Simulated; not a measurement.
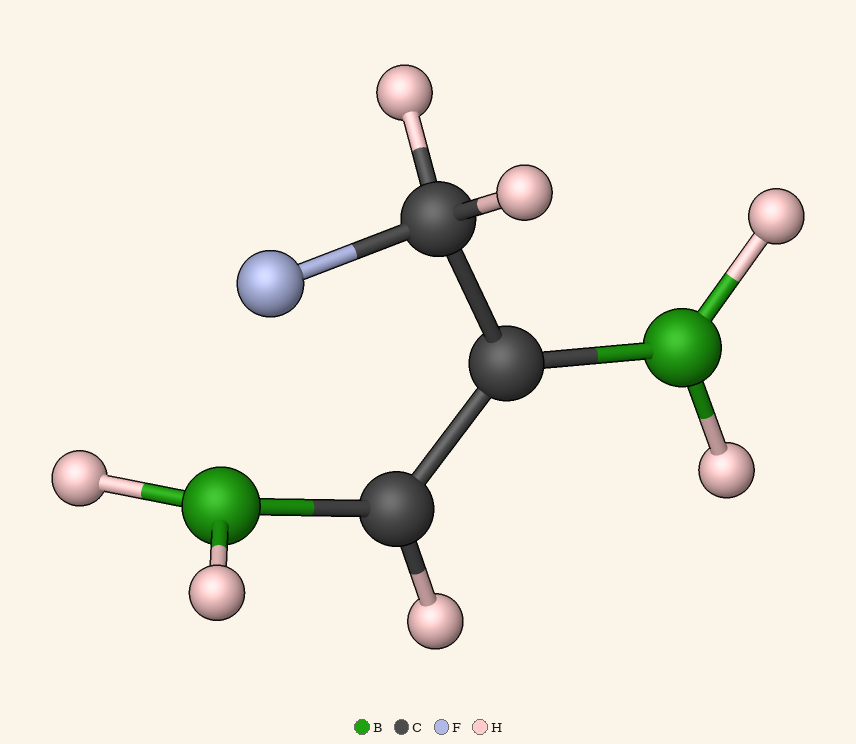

Source: calculation with the program.

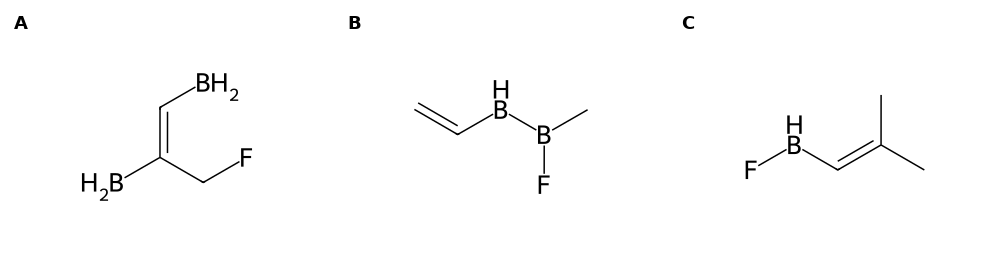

Which structural formula matches the 3D model?

Answer. A, `B/C=C(/B)CF`.

Time and hardware: 3 timed runs behind this (inputs of 13 to 14 atoms) took 25 to 36 s of wall time each, on 4 threads of Arm Neoverse V1. The hosts were shared, so the times are rough. The program was a development build.
